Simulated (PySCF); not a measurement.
## Electronic structure of CH$_{9}$OP$_{3}$Pd (Pd(PH3)3(CO)) in real space

```xyz
15

Pd   -0.3103   -0.4921   -0.2033
P    -0.2000   -0.3381    2.1632
H     0.4791    0.7118    2.8514
H     0.3872   -1.3791    2.9396
H    -1.3785   -0.2490    2.9603
P     1.9481   -0.4022   -0.9074
H     2.8276   -1.4970   -0.6651
H     2.8793    0.5887   -0.4736
H     2.2886   -0.2800   -2.2862
P    -1.2480    1.5812   -0.8797
H    -2.6028    1.9089   -0.5815
H    -1.3376    1.9440   -2.2550
H    -0.7337    2.8453   -0.4626
C    -1.2483   -2.0475   -0.8713
O    -1.7834   -2.9711   -1.2849
```

Geometry: PBE0-D3(BJ)/def2-SVP; core potentials replace the inner electrons of Pd.

The calculation used PySCF, CAM-B3LYP/def2-SVPD, SCF density, gas phase, scalar-relativistic core potentials on the heavy atoms.

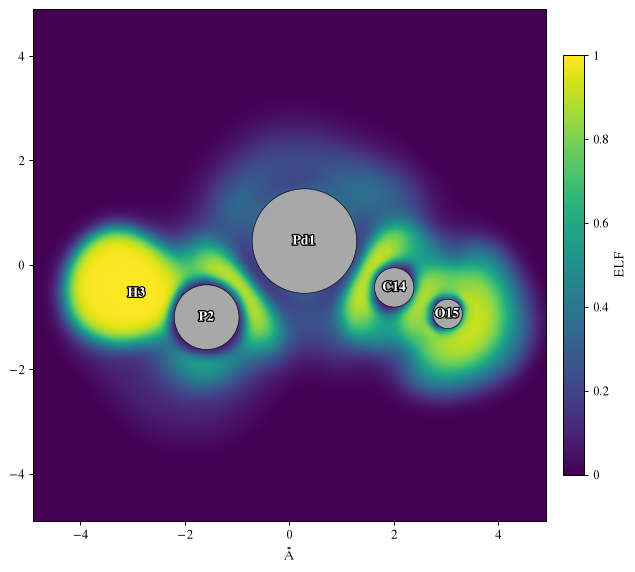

Figure 1. ELF on the plane of atoms Pd1, P2 and H3. Grey discs cover the atomic cores.

Describe what can be read from this map.

Answer. The section cuts through Pd, P, H, C and O sites. C–O (1.14 Å): the ELF peaks at about 0.85 between the atoms: a multiple bond. C–Pd (1.94 Å): the ELF peaks at about 0.90 in the valence shell of C, 0.6 Å from its nucleus, and drops to about 0.20 between the two atoms. P–Pd (2.37 Å): the ELF peaks at about 0.90 in the valence shell of P, 0.9 Å from its nucleus, and is about 0.25 at the midpoint. P–H (1.43 Å): the ELF climbs to about 1 towards the hydrogen, as it does in any bond to H. The ELF also peaks beside O15, away from the bonds: lone-pair regions.

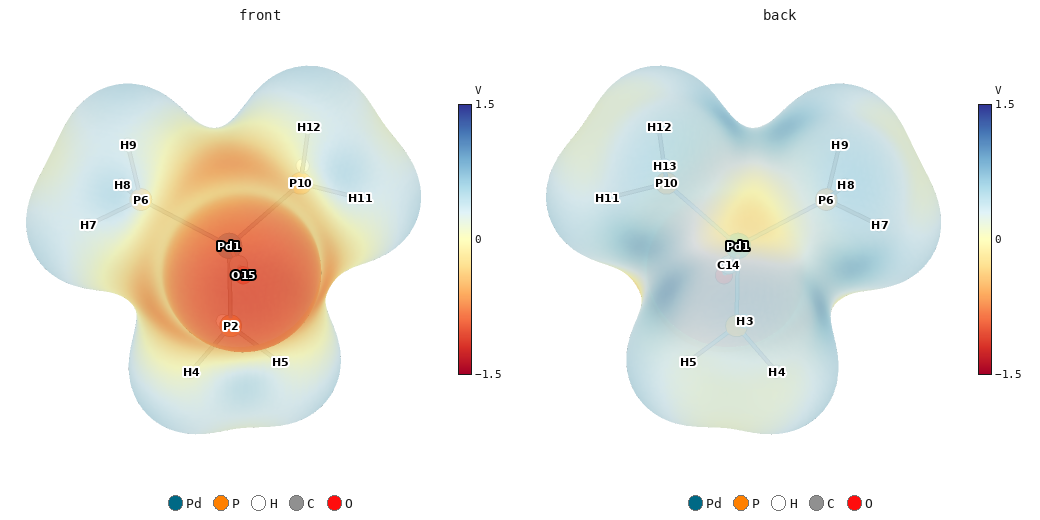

Figure 2. The molecular electrostatic potential painted on the density surface at 0.001 e/bohr³, seen from the front and from behind; the colour scale runs from red (negative) to blue (positive).

Describe the electrostatic potential map.

Answer. The most negative region (about −1.0 V, or −23 kcal/mol for a unit charge) lies over O15, the most positive (about +0.7 V, or +16 kcal/mol for a unit charge) over P2, P6 and P10.

What dipole moment does the calculation give?

Answer. Its dipole moment is 3.02 D.

Run time: the TDDFT CAM-B3LYP/def2-SVPD run behind this (15 atoms in its input) took 5.6 min on one thread of Arm Neoverse V1, with a peak memory of 1.4 GiB. The host was shared, so the time is rough.
